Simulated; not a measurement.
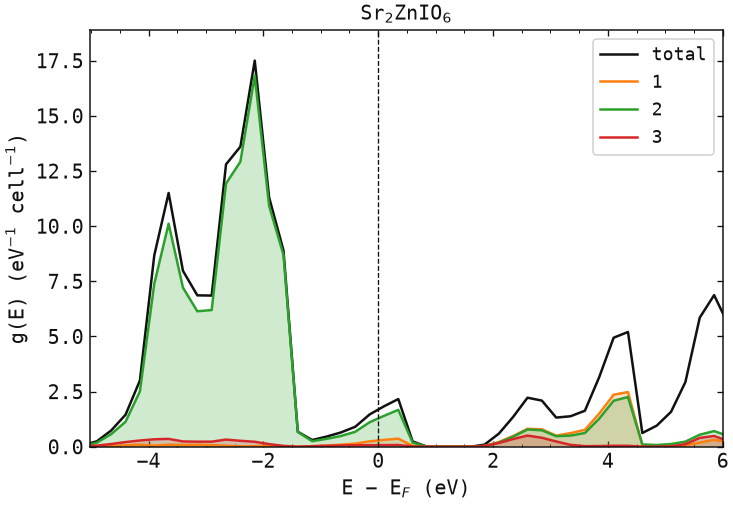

Density of states. Energies are counted from the Fermi level. The partial curves are projected on Löwdin-orthogonalised atomic shells; they sum to less than the total at higher energies, where shells without a projector contribute.

Structure: Sr₂ZnIO₆, space group I4/m (No. 87), 10 atoms in the cell, a structure borrowed from another compound.

Computed with an electronic-structure code: DFT with r2SCAN, PAW plane waves, no spin polarisation, 6×6×6 k mesh, Fermi-Dirac smearing of 0.1 eV.

### Assign each number in the legend. The candidates: I, O, Zn.

1 is I; 2 is O; 3 is Zn.

### What is the density of states at the Fermi level?

It is a metal. The density of states at the Fermi level is about 1.6 per eV and cell (mean within 0.25 eV), or 0.16 per atom.

The structure was built from a prototype or by substitution, so it need not be a known phase. The electron count is odd and the run has no spin polarisation, so a magnetic state may lie lower. The atoms aren't at rest in this cell (largest force 0.7 eV/Å), so the relaxed material can differ. The cell is at −17 GPa in this functional.

The run behind this (10 atoms in its input) took 38 s of wall time on one thread (processor not recorded). The program was a development build.
